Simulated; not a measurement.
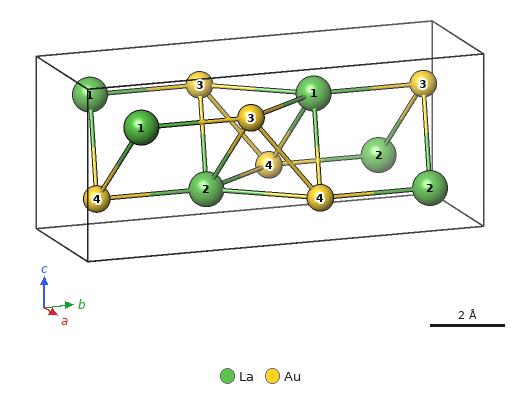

Figure 1. The structure as given in the input (ball-and-stick view of the cell 2 times as large as that of the calculation, set on its symmetry axes, seen slightly off an axis; atoms are numbered from 1 in the order of the input). An atom can appear more than once, as a periodic image.

Run report: LaAu, geometry relaxation (part 1 of 2)

- system: LaAu (4 atoms in the cell)
- method: DFT, PBE, all-electron LAPW, non-relativistic

The run did not end well. It belongs to a series of runs on one base structure; here: no relativity, cell and atoms relaxed. Figures and captions count atoms from 1; the log counts them from 0 in places.

## The input
```yaml
crystal:
  lattice:
    - [2.0072679597, -5.7697342265, 0.0]
    - [2.0072679597, 5.7697342265, 0.0]
    - [0.0, 0.0, 4.8492339697]
  atoms:
    - { symbol: La, position: [0.8646428286, 0.1353571714, 0.75] }
    - { symbol: La, position: [0.1353571714, 0.8646428286, 0.25] }
    - { symbol: Au, position: [0.5875794183, 0.4124205817, 0.75] }
    - { symbol: Au, position: [0.4124205817, 0.5875794183, 0.25] }
kpoints:
  mp_grid: { grid: [10, 10, 8] }
scf:
  occupations: { method: fermi_dirac, width: 0.05 }
hamiltonian:
  xc: pbe
  pseudopotentials:
    kind: all_electron
    lapw: { basis_error: 0.0005 }
    relativity: none
output:
  forces: true
  stress: true
  eigenvalues: true
relax:
  f_tol: 0.005
  max_steps: 20
  cell: {}
```

Command:
```bash
dft run input.yaml --threads 2 --pin off --max-ram 6144MiB --backend cpu --events-out ev --progress --plain --runs-dir out
```

## Output
```
The last accepted step is kept in [file] (removed where the run ends without a failure and the disk answers)
LAPW: plane waves up to 7.813 Å⁻¹, error target 5.0e-4 eV per atom; La in spheres of 1.531 Å, 29 of its electrons in bands, Dirac shells []; Au in spheres of 1.531 Å, 43 of its electrons in bands, Dirac shells [] (how accurate: hamiltonian.pseudopotentials.lapw.basis_error, Limitations)
Engine: dft, x86_64-unknown-linux-gnu
Pseudopotentials: kind: all_electron
Pseudopotential: La, LAPW, valence charge 29, lapw/all_electron/none/La, Schrödinger's equation, point nucleus
Pseudopotential: Au, LAPW, valence charge 43, lapw/all_electron/none/Au, Schrödinger's equation, point nucleus
Functional definition: PBE
  parameter kappa = 0.804
  parameter beta = 0.06672455060314922
  exchange = pbe_x(kappa = kappa, mu = beta*pi^2/3)
  correlation = pbe_c(beta = beta)
Crystal: 4 atoms, lattice volume = 112.322 Å³
Basis set: ecut = 232.54483044650794 eV, 899 PW (Γ), FFT grids on a1+a2, a2, a3, exchange–correlation at level 2
Bands: 87, of which v1, the nominal top of the filled ones, is band 72 counted from 1 (71 counted from 0)
Symmetry: 8 space group operations
Space group: Cmcm (ITA 63), of the structure as read, at distance tolerance 4.8e-5 Å
k-points: 155 of 800
Non-local potential: La, projectors of the file, none
Non-local potential: Au, projectors of the file, none
Initial density: superposition of atomic densities (chi_scale 0.1, normalization cell, long waves kept (reshape's long-wave potential 0.01 eV rms))
Initial wavefunctions: plane waves of lowest kinetic energy (no species holds an atomic orbital)
Functional: x = pbe(κ = 0.804, μ = 0.2195149727645171), c = pbe(β = 0.06672455060314922)
iter 1 solved again at ethr=1.24e-2 eV; its pass at ethr=1.00e-1 eV (dr2=1.79e1 eV) is discarded
SCF iter   1: F=—  HF=-1420046.883651 eV  |F-HF|=—  |Δ(HF+E_count)|=         —  Δρ=7.88e-2  dr2=1.79e1  ethr=1.24e-2  ⟨swp⟩=2.0  Hψ=79205  notcnv=0
preconditioner: auto → LDOS  [metal: Δε(μ)=0.001 eV  Ē_g=6.604 eV  σ=0.050 eV  W_gap=0.00  n_scr=44 (ndim 8)  ℏωp=22.2 eV  f_vac=0.014  D(μ)=53.33/eV (n_scr^D=1514)  β→1.0]
SCF iter   2: F=—  HF=-1420041.688147 eV  |F-HF|=—  |Δ(HF+E_count)|=    5.20e0  Δρ=3.20e-2  dr2=2.03e0  ethr=1.24e-2  ⟨swp⟩=2.0  Hψ=35960  notcnv=0
SCF iter   3: F=—  HF=-1420040.950305 eV  |F-HF|=—  |Δ(HF+E_count)|=   7.38e-1  Δρ=2.63e-2  dr2=2.08e0  ethr=1.41e-3  ⟨swp⟩=2.2  Hψ=40959  notcnv=0
SCF iter   4: F=—  HF=-1420040.257754 eV  |F-HF|=—  |Δ(HF+E_count)|=         —  Δρ=1.47e-2  dr2=5.14e-1  ethr=1.41e-3  ⟨swp⟩=2.0  Hψ=38472  notcnv=0
the basis was enlarged: its passes take 1.4 MiB over the memory plan, 2 of 2 planned eigensolver slots
SCF iter   5: F=—  HF=-1420040.189272 eV  |F-HF|=—  |Δ(HF+E_count)|=   6.85e-2  Δρ=5.66e-3  dr2=1.21e-1  ethr=3.57e-4  ⟨swp⟩=2.0  Hψ=41798  notcnv=0
SCF iter   6: F=—  HF=-1420040.172739 eV  |F-HF|=—  |Δ(HF+E_count)|=   1.65e-2  Δρ=2.74e-3  dr2=1.60e-2  ethr=8.38e-5  ⟨swp⟩=2.0  Hψ=41447  notcnv=0
SCF iter   7: F=—  HF=-1420040.172323 eV  |F-HF|=—  |Δ(HF+E_count)|=   4.16e-4  Δρ=8.62e-4  dr2=1.77e-3  ethr=1.11e-5  ⟨swp⟩=2.4  Hψ=41415  notcnv=0
SCF iter   8: F=—  HF=-1420040.172714 eV  |F-HF|=—  |Δ(HF+E_count)|=   3.91e-4  Δρ=3.87e-4  dr2=2.17e-4  ethr=1.23e-6  ⟨swp⟩=3.0  Hψ=41970  notcnv=0
SCF iter   9: F=—  HF=-1420040.172819 eV  |F-HF|=—  |Δ(HF+E_count)|=   1.04e-4  Δρ=1.22e-4  dr2=2.42e-5  ethr=1.51e-7  ⟨swp⟩=3.0  Hψ=42218  notcnv=0
iter 10 solved again at ethr=5.58e-10 eV; its pass at ethr=1.68e-8 eV (dr2=8.04e-7 eV) is discarded
SCF iter  10: F=—  HF=-1420040.172824 eV  |F-HF|=—  |Δ(HF+E_count)|=   5.01e-6  Δρ=2.03e-5  dr2=8.04e-7  ethr=5.58e-10  ⟨swp⟩=2.0  Hψ=71181  notcnv=0
SCF iter  11: F=—  HF=-1420040.172823 eV  |F-HF|=—  |Δ(HF+E_count)|=   4.47e-8  Δρ=6.81e-6  dr2=7.83e-8  ethr=5.58e-10  ⟨swp⟩=3.0  Hψ=41589  notcnv=0
SCF iter  12: F=-1420040.172823 eV  HF=-1420040.172823 eV  |F-HF|=2.35e-8  |Δ(HF+E_count)|=   6.75e-9  Δρ=2.60e-6  dr2=8.67e-9  ethr=5.44e-11  ⟨swp⟩=3.0  Hψ=41950  notcnv=0
SCF 1 converged in 12 iterations: F = -1420040.172823 eV  dr2 = 8.67e-9
relax step   1: F+E_penalty+E_count = -1420040.17282347 eV  Δ(F+E_penalty+E_count) = +0.000e0 eV  max|allowed force component| = 3.422e-1 eV/Å  Δτ_max = 0.0000 Å  P = +8.468 GPa  Ω = 112.322 Å³  (12 SCF iters, accepted)
Crystal: 4 atoms, lattice volume = 127.193 Å³
Basis set: ecut = 214.04601139530968 eV, 899 PW (Γ), FFT grids on a1+a2, a2, a3, exchange–correlation at level 2
Initial density: handed on by an earlier stage of this run
Initial wavefunctions: those handed on with the density
iter 1 solved again at ethr=5.45e-5 eV; its pass at ethr=1.00e-1 eV (dr2=7.85e-2 eV) is discarded
SCF iter   1: F=—  HF=-1420040.687522 eV  |F-HF|=—  |Δ(HF+E_count)|=         —  Δρ=4.15e-3  dr2=7.79e-2  ethr=5.45e-5  ⟨swp⟩=3.0  Hψ=68546  notcnv=0
preconditioner: auto → LDOS  [metal: Δε(μ)=0.005 eV  Ē_g=8.048 eV  σ=0.050 eV  W_gap=0.02  n_scr=44 (ndim 8)  ℏωp=20.8 eV  f_vac=0.085  D(μ)=10.67/eV (n_scr^D=118)  β→1.0]
SCF iter   2: F=—  HF=-1420040.759287 eV  |F-HF|=—  |Δ(HF+E_count)|=   7.18e-2  Δρ=5.34e-3  dr2=2.00e-1  ethr=5.41e-5  ⟨swp⟩=3.0  Hψ=47978  notcnv=0
SCF iter   3: F=—  HF=-1420040.638864 eV  |F-HF|=—  |Δ(HF+E_count)|=   1.20e-1  Δρ=1.54e-3  dr2=1.43e-2  ethr=5.41e-5  ⟨swp⟩=2.2  Hψ=40964  notcnv=0
iter 4 solved again at ethr=2.97e-7 eV; its pass at ethr=9.96e-6 eV (dr2=4.28e-4 eV) is discarded
SCF iter   4: F=—  HF=-1420040.624184 eV  |F-HF|=—  |Δ(HF+E_count)|=   1.47e-2  Δρ=5.24e-4  dr2=4.29e-4  ethr=2.97e-7  ⟨swp⟩=3.1  Hψ=72797  notcnv=0
SCF iter   5: F=—  HF=-1420040.624390 eV  |F-HF|=—  |Δ(HF+E_count)|=   2.06e-4  Δρ=1.94e-4  dr2=8.72e-5  ethr=2.97e-7  ⟨swp⟩=3.0  Hψ=44266  notcnv=0
SCF iter   6: F=—  HF=-1420040.624379 eV  |F-HF|=—  |Δ(HF+E_count)|=   1.13e-5  Δρ=1.10e-4  dr2=3.38e-5  ethr=6.06e-8  ⟨swp⟩=2.0  Hψ=43477  notcnv=0
SCF iter   7: F=—  HF=-1420040.624373 eV  |F-HF|=—  |Δ(HF+E_count)|=   6.16e-6  Δρ=5.16e-5  dr2=1.30e-5  ethr=2.35e-8  ⟨swp⟩=2.0  Hψ=43471  notcnv=0
SCF iter   8: F=—  HF=-1420040.624372 eV  |F-HF|=—  |Δ(HF+E_count)|=   2.43e-7  Δρ=1.24e-5  dr2=2.65e-7  ethr=9.05e-9  ⟨swp⟩=2.7  Hψ=43624  notcnv=0
SCF iter   9: F=-1420040.624372 eV  HF=-1420040.624372 eV  |F-HF|=1.37e-8  |Δ(HF+E_count)|=   1.06e-7  Δρ=5.58e-6  dr2=5.04e-8  ethr=1.84e-10  ⟨swp⟩=3.0  Hψ=44175  notcnv=0
SCF 2 converged in 9 iterations: F = -1420040.624372 eV  dr2 = 5.04e-8
relax step   2: F+E_penalty+E_count = -1420040.62437239 eV  Δ(F+E_penalty+E_count) = -4.515e-1 eV  max|allowed force component| = 1.434e-1 eV/Å  Δτ_max = 0.0491 Å  P = +1.200 GPa  Ω = 127.193 Å³  (9 SCF iters, accepted)
Crystal: 4 atoms, lattice volume = 129.962 Å³
Basis set: ecut = 210.99521751290376 eV, 899 PW (Γ), FFT grids on a1+a2, a2, a3, exchange–correlation at level 2
iter 1 solved again at ethr=1.31e-5 eV; its pass at ethr=1.00e-1 eV (dr2=1.89e-2 eV) is discarded
SCF iter   1: F=—  HF=-1420040.657428 eV  |F-HF|=—  |Δ(HF+E_count)|=         —  Δρ=1.54e-3  dr2=1.92e-2  ethr=1.31e-5  ⟨swp⟩=3.0  Hψ=69596  notcnv=0
preconditioner: auto → LDOS  [metal: Δε(μ)=0.002 eV  Ē_g=8.003 eV  σ=0.050 eV  W_gap=0.01  n_scr=44 (ndim 8)  ℏωp=20.6 eV  f_vac=0.089  D(μ)=9.19/eV (n_scr^D=100)  β→1.0]
SCF iter   2: F=—  HF=-1420040.664357 eV  |F-HF|=—  |Δ(HF+E_count)|=   6.93e-3  Δρ=2.21e-3  dr2=3.41e-2  ethr=1.31e-5  ⟨swp⟩=3.0  Hψ=46008  notcnv=0  recentre
iter 3 solved again at ethr=6.30e-7 eV; its pass at ethr=1.31e-5 eV (dr2=9.07e-4 eV) is discarded
SCF iter   3: F=—  HF=-1420040.652560 eV  |F-HF|=—  |Δ(HF+E_count)|=   1.18e-2  Δρ=3.99e-4  dr2=9.11e-4  ethr=6.30e-7  ⟨swp⟩=2.9  Hψ=71663  notcnv=0
SCF iter   4: F=—  HF=-1420040.652407 eV  |F-HF|=—  |Δ(HF+E_count)|=   1.53e-4  Δρ=1.44e-4  dr2=3.09e-5  ethr=6.30e-7  ⟨swp⟩=2.0  Hψ=43599  notcnv=0
SCF iter   5: F=—  HF=-1420040.652419 eV  |F-HF|=—  |Δ(HF+E_count)|=   1.20e-5  Δρ=5.34e-5  dr2=5.00e-6  ethr=2.14e-8  ⟨swp⟩=3.0  Hψ=44218  notcnv=0
SCF iter   6: F=—  HF=-1420040.652422 eV  |F-HF|=—  |Δ(HF+E_count)|=   3.65e-6  Δρ=2.16e-5  dr2=1.43e-6  ethr=3.48e-9  ⟨swp⟩=3.0  Hψ=44524  notcnv=0
SCF iter   7: F=—  HF=-1420040.652422 eV  |F-HF|=—  |Δ(HF+E_count)|=   4.72e-7  Δρ=9.83e-6  dr2=2.31e-7  ethr=9.91e-10  ⟨swp⟩=2.5  Hψ=43682  notcnv=0
SCF iter   8: F=-1420040.652422 eV  HF=-1420040.652422 eV  |F-HF|=2.33e-9  |Δ(HF+E_count)|=   6.98e-8  Δρ=3.17e-6  dr2=1.77e-8  ethr=1.61e-10  ⟨swp⟩=3.0  Hψ=44321  notcnv=0
SCF 3 converged in 8 iterations: F = -1420040.652422 eV  dr2 = 1.77e-8
relax step   3: F+E_penalty+E_count = -1420040.65242194 eV  Δ(F+E_penalty+E_count) = -2.805e-2 eV  max|allowed force component| = 7.829e-2 eV/Å  Δτ_max = 0.0406 Å  P = +0.167 GPa  Ω = 129.962 Å³  (8 SCF iters, accepted)
the walk goes on from step 3 on a new basis, cutoff 223.6 eV. Why: the LAPW basis doesn't serve this geometry: the muffin-tin spheres of Au and Au overlap: the atoms stand 3.211 Å apart, and the radii add up to 3.219 Å
Basis set: ecut = 224.24628931743447 eV, 967 PW (Γ), FFT grids on a1+a2, a2, a3, exchange–correlation at level 2
Initial density: read from a saved state, or passed on in memory by an earlier SCF of this step, an earlier step, the calling program or the single point that the run made first
iter 1 solved again at ethr=1.60e-4 eV; its pass at ethr=1.00e-1 eV (dr2=2.31e-1 eV) is discarded
SCF iter   1: F=—  HF=-1420040.718936 eV  |F-HF|=—  |Δ(HF+E_count)|=         —  Δρ=6.82e-3  dr2=2.31e-1  ethr=1.60e-4  ⟨swp⟩=2.2  Hψ=80840  notcnv=0
the basis was enlarged: its passes take 118.9 MiB over the memory plan, 2 of 2 planned eigensolver slots
preconditioner: auto → LDOS  [metal: Δε(μ)=0.003 eV  Ē_g=7.803 eV  σ=0.050 eV  W_gap=0.02  n_scr=44 (ndim 8)  ℏωp=20.6 eV  f_vac=0.091  D(μ)=13.15/eV (n_scr^D=176)  β→1.0]
SCF iter   2: F=—  HF=-1420040.664107 eV  |F-HF|=—  |Δ(HF+E_count)|=   5.48e-2  Δρ=2.98e-3  dr2=3.25e-2  ethr=1.60e-4  ⟨swp⟩=2.3  Hψ=42535  notcnv=0
SCF iter   3: F=—  HF=-1420040.652909 eV  |F-HF|=—  |Δ(HF+E_count)|=   1.12e-2  Δρ=1.62e-3  dr2=1.14e-2  ethr=2.26e-5  ⟨swp⟩=2.3  Hψ=41923  notcnv=0
SCF iter   4: F=—  HF=-1420040.654801 eV  |F-HF|=—  |Δ(HF+E_count)|=   1.89e-3  Δρ=1.24e-3  dr2=4.90e-3  ethr=7.92e-6  ⟨swp⟩=2.1  Hψ=42061  notcnv=0
iter 5 solved again at ethr=3.09e-7 eV; its pass at ethr=3.41e-6 eV (dr2=4.44e-4 eV) is discarded
SCF iter   5: F=—  HF=-1420040.652198 eV  |F-HF|=—  |Δ(HF+E_count)|=   2.60e-3  Δρ=4.32e-4  dr2=4.43e-4  ethr=3.09e-7  ⟨swp⟩=2.0  Hψ=71140  notcnv=0
SCF iter   6: F=—  HF=-1420040.652316 eV  |F-HF|=—  |Δ(HF+E_count)|=   1.18e-4  Δρ=1.08e-4  dr2=1.45e-5  ethr=3.08e-7  ⟨swp⟩=3.0  Hψ=42593  notcnv=0
SCF iter   7: F=—  HF=-1420040.652327 eV  |F-HF|=—  |Δ(HF+E_count)|=   1.03e-5  Δρ=3.40e-5  dr2=1.73e-6  ethr=1.01e-8  ⟨swp⟩=3.0  Hψ=43064  notcnv=0
SCF iter   8: F=—  HF=-1420040.652328 eV  |F-HF|=—  |Δ(HF+E_count)|=   1.10e-6  Δρ=1.80e-5  dr2=8.64e-7  ethr=1.20e-9  ⟨swp⟩=3.0  Hψ=43002  notcnv=0
SCF iter   9: F=-1420040.652328 eV  HF=-1420040.652328 eV  |F-HF|=3.80e-8  |Δ(HF+E_count)|=   1.92e-7  Δρ=6.11e-6  dr2=7.86e-8  ethr=6.00e-10  ⟨swp⟩=3.0  Hψ=42737  notcnv=0
SCF 4 converged in 9 iterations: F = -1420040.652328 eV  dr2 = 7.86e-8
step 3 of the walk is solved again on the new datasets or the chosen basis: its energy changes by +9.40e-5 eV, its largest force is 0.0782 eV/Å (it was 0.0783), its pressure 0.167 GPa (it was 0.167). Energies from before the change do not compare with those after it
Crystal: 4 atoms, lattice volume = 130.567 Å³
Basis set: ecut = 223.5525205545939 eV, 967 PW (Γ), FFT grids on a1+a2, a2, a3, exchange–correlation at level 2
iter 1 solved again at ethr=7.73e-6 eV; its pass at ethr=1.00e-1 eV (dr2=1.11e-2 eV) is discarded
```

Run time: the run behind this (4 atoms in its input) was stopped at its time limit after 18 min of wall time on 2 threads of AMD EPYC 7R43 (Zen 3), with a peak memory of 2.2 GiB. The host was shared, and the program was a development build.
